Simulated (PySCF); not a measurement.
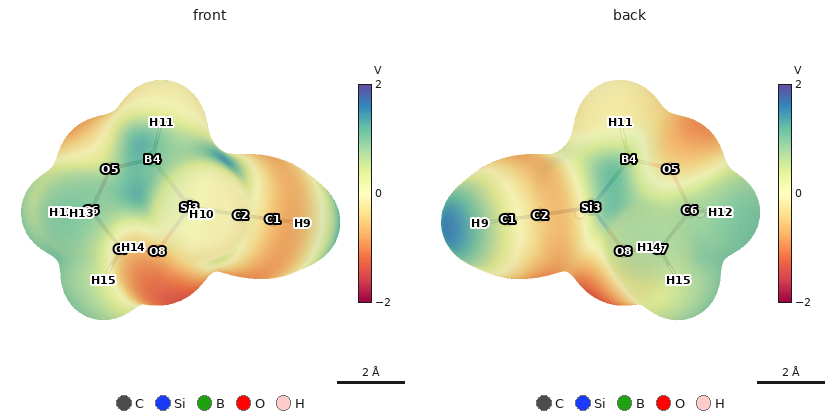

Figure. C₄H₇BO₂Si. The electrostatic potential painted on the density surface at 0.002 e/bohr³, seen from the front and from behind; red is negative and blue positive.

Geometry: GFN2-xTB.

All numbers below come from PySCF 2.14.0, PBE0/def2-SVPD, SCF density, gas phase.

The calculation's input:

```
{"job": {"kind": "uv", "xc": "PBE0", "basis": "def2-SVPD", "nstates": 8, "ntriplets": 3}, "charge": 0, "multiplicity": 1}
C      3.578550     0.175729    -0.060783
C      2.468220     0.001632     0.367698
Si     0.730471    -0.213427     1.011501
B     -0.373844     1.403148     0.778266
O     -1.514672     1.274845     0.102438
C     -2.017427     0.043743    -0.375261
C     -0.939614    -0.877835    -0.947403
O     -0.045814    -1.303934     0.029014
H      4.554924     0.315854    -0.429040
H      0.804526    -1.013644     2.238187
H     -0.150768     2.516154     1.085540
H     -2.753733     0.277253    -1.151014
H     -2.519976    -0.473972     0.450289
H     -0.405195    -0.351650    -1.749733
H     -1.420061    -1.765909    -1.371612
```

Command:

```sh
OMP_NUM_THREADS=1 python probes_run.py task.json out
```

Where is the surface potential most negative and most positive?

The most negative region (about −1.3 V, or −30 kcal/mol for a unit charge) lies over O8, the most positive (about +1.6 V, or +37 kcal/mol for a unit charge) over H9. O8 is a likely acceptor of a hydrogen bond.

Timing: the TDDFT PBE0/def2-SVPD run behind this (15 atoms in its input) took 89 s of wall time on one thread of Arm Neoverse N1, with a peak memory of 0.84 GiB. The host was shared, so the time is rough.
